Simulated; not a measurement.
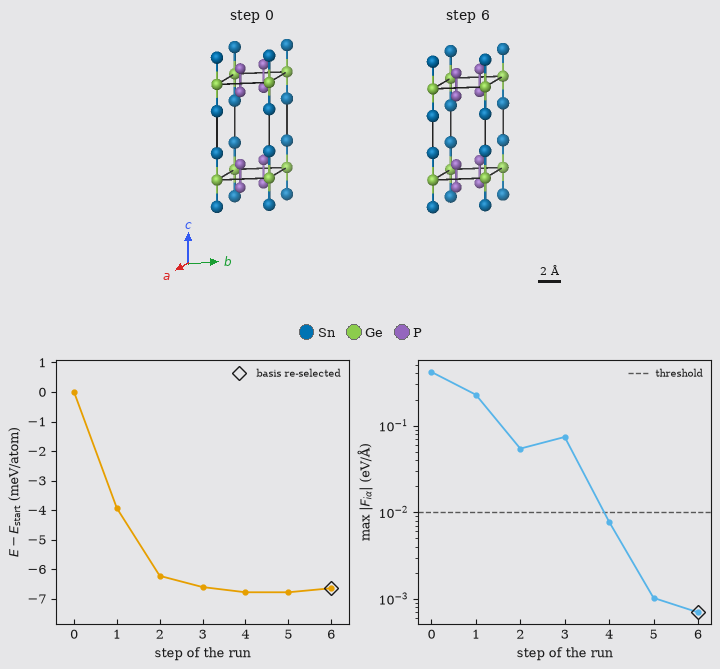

First and last geometry of a relaxation of crystalline Sn$_{2}$GeP$_{4}$ (a generated structure, set up in P6/mmm), with the history of the run. Style: ball-and-stick. Shown: the cell of the calculation, slightly off an axis.

Method: DFT PBE, scalar-relativistic, plane waves, PAW.

The input:
```yaml
crystal:
  lattice:
    - [4.9548905937, 0.0, 0.0]
    - [-2.4774452969, 4.2910611272, 0.0]
    - [0.0, 0.0, 9.1257940446]
  atoms:
    - { symbol: Sn, position: [0.0, 0.0, 0.2802006283] }
    - { symbol: Sn, position: [0.0, 0.0, 0.7197993717] }
    - { symbol: Ge, position: [0.0, 0.0, 0.0] }
    - { symbol: P, position: [0.3333333333, 0.6666666667, 0.8776205874] }
    - { symbol: P, position: [0.6666666667, 0.3333333333, 0.8776205874] }
    - { symbol: P, position: [0.6666666667, 0.3333333333, 0.1223794126] }
    - { symbol: P, position: [0.3333333333, 0.6666666667, 0.1223794126] }
basis:
  ecutwfc: 420
kpoints:
  mp_grid: { grid: [12, 12, 4] }
hamiltonian:
  xc: pbe
scf:
  occupations: { method: gaussian, width: 0.1 }
output:
  forces: true
  stress: true
  eigenvalues: true
  write_density: true
  write_potential: true
  elf: true
  volumetric_format: npy
relax:
  adjacent_minimum: "off"
  f_tol: 0.01
  max_steps: 80
  cell: { stress_tol: 0.05 }
```

Run as
```bash
dft run input.yaml --threads 1 --pin off --max-ram 2560MiB --backend cpu --events-out ev --progress --plain --runs-dir out
```

Did the run converge, and what did it change?

Answer. It converged. The largest moves relative to the cell, 0.15 Å, are those of Sn1 and Sn2. Sn2 goes along −c. Largest moves by element: Sn 0.15 Å, P 0.03 Å. Ge stays in place. Cell: a = b 4.955 → 4.965 Å (+0.2 %), c 9.126 → 8.707 Å (−4.6 %). Volume −4.2 %. Near-neighbour distances that change, for instance: P4–P7 2.234 → 2.182 Å, Sn1–Ge3 2.557 → 2.591 Å. The space group stays P6/mmm (No. 191). Over 5 accepted moves (6 points after the start) the energy falls by 6.6 meV per atom. The largest force component goes from 0.42 to 0.0007 eV/Å. Pressure: −0.08 GPa at the start and −0.01 GPa at the end. The SCF was repeated once at an unchanged geometry on a basis and grid sized afresh for the cell, which shifted the energy by 0.1 meV per atom at most.

Limits of the set-up: without a dispersion correction the spacing of layers or molecules that only dispersion holds together is unreliable.

The PBE cell relaxation behind this (7 atoms in its input) took 6.5 min (wall time) on one thread of AMD EPYC (Zen 3), with a peak memory of 0.67 GiB. The host was shared, and the program was a development build.
